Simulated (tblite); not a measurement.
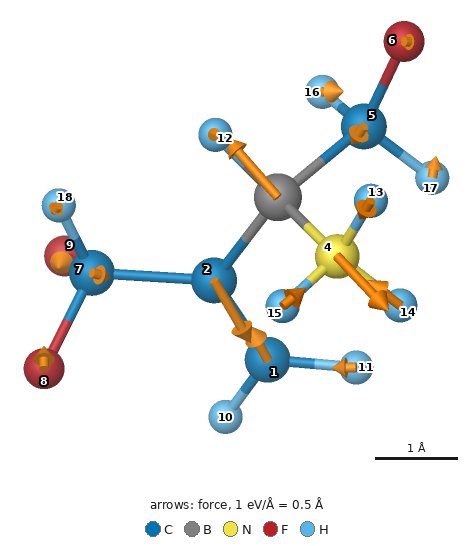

Starting geometry of C₄H₉BF₃N with the computed forces as orange arrows. Style: ball-and-stick. Shown from a free direction.

These are results of tblite, GFN2-xTB geometry optimisation, gas phase, not measurements. 

Question: Is this structure relaxed? If not, where do the atoms go?

Answer: It isn't relaxed: the largest force vector, on the N atom, is 2.17 eV/Å. The final displacements have little in common with the starting forces (cosine between the two patterns 0.13). The energy falls by 47.9 kJ/mol in 190 geometry steps. The largest move after the best rigid fit is that of an F atom, 2.02 Å. By element the largest moves are F 2.02 Å, H 1.51 Å, C 0.91 Å, N 0.45 Å, B 0.26 Å. Among the contacts that change: B–N 1.542 → 1.633 Å, H–N 1.052 → 1.016 Å, B–C 1.582 → 1.614 Å, C–F 1.386 → 1.357 Å. Bond angles that change, for instance: N–B–C 110.1° → 103.1°, C–C–B 120.8° → 126.9°, B–C–C 120.6° → 115.0°. Among other motions, groups turn about C–C by about 75°, B–C by about 55°. Cost: 2.3 s on 1 thread of Arm Neoverse N1 (shared host).
